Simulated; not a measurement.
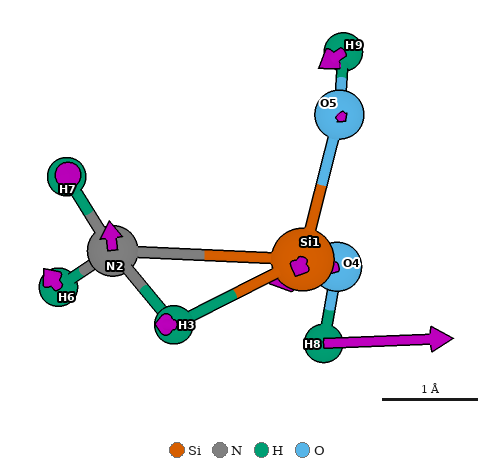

A constrained relaxation of SiNH$_{5}$O$_{2}$. The starting structure is drawn; purple arrows show the displacements, 3 times their true length. The two geometries are superimposed by the best rigid fit.

Style: ball-and-stick. Shown from a free direction.

The reaction that was planned forms N2–H3 and breaks Si1–N2, Si1–H3 (atoms numbered from 1 in input order).

Computed with an electronic-structure code, RKS PBE0-D4/def2-SVP.

Input file:
```yaml
crystal:
  periodic: [false, false, false]
  atoms:
    - {symbol: Si, position_ang: [-0.917100, -0.047700, 0.026900]}
    - {symbol: N, position_ang: [0.881900, -0.923900, -0.064400]}
    - {symbol: H, position_ang: [-0.205000, -1.568300, 0.085600]}
    - {symbol: O, position_ang: [-0.617300, 1.177400, 1.092900]}
    - {symbol: O, position_ang: [-0.982200, 0.717400, -1.400700]}
    - {symbol: H, position_ang: [1.570400, -0.904700, 0.680500]}
    - {symbol: H, position_ang: [1.355500, -1.015900, -0.955200]}
    - {symbol: H, position_ang: [-0.527800, 0.990600, 2.020700]}
    - {symbol: H, position_ang: [-0.558400, 1.575200, -1.486200]}
basis:
  gaussian: {orbitals: def2-SVP}
hamiltonian: {xc: pbe0, dispersion: d4}
relax: {f_tol: 0.04, max_steps: 150, escape_saddle: false, constraints: [{distance: [1, 2]}, {distance: [0, 1]}, {distance: [0, 2]}]}
```

Run as
```bash
dft run in.yaml --threads 4 --pin off --events-out ev --progress --plain --max-ram 9574MiB
```

### Which element moves most?

Hydrogen: up to 0.46 Å, against 0.28 Å for oxygen.

### What did the optimiser do to the structure, and how much energy did it gain?

The energy falls by 0.176 eV in 9 accepted moves (11 points after the start). The largest force component left free by the constraints goes from 1.4 to 0.012 eV/Å. The line search rejected the trial steps at points 3, 10 of the run, counted from 0. The atom that moves furthest after the best rigid fit is H8 (0.46 Å). Largest moves by element: H 0.46 Å, O 0.28 Å, N 0.11 Å, Si 0.08 Å. Near-neighbour distances that change, for instance: Si1–O5 1.621 → 1.677 Å, Si1–O4 1.651 → 1.692 Å, O4–H8 0.951 → 0.962 Å, O5–H9 0.961 → 0.967 Å. Among the angles between lasting bonds that change: H3–N2–H6 120.2° → 111.5°, Si1–O4–H8 120.1° → 112.7°, H3–Si1–O4 124.9° → 117.8°. Among other motions, groups turn about Si1–O4 by about 60°. The run took 18 s on 4 threads of Intel Xeon @ 2.70GHz, on a shared host.
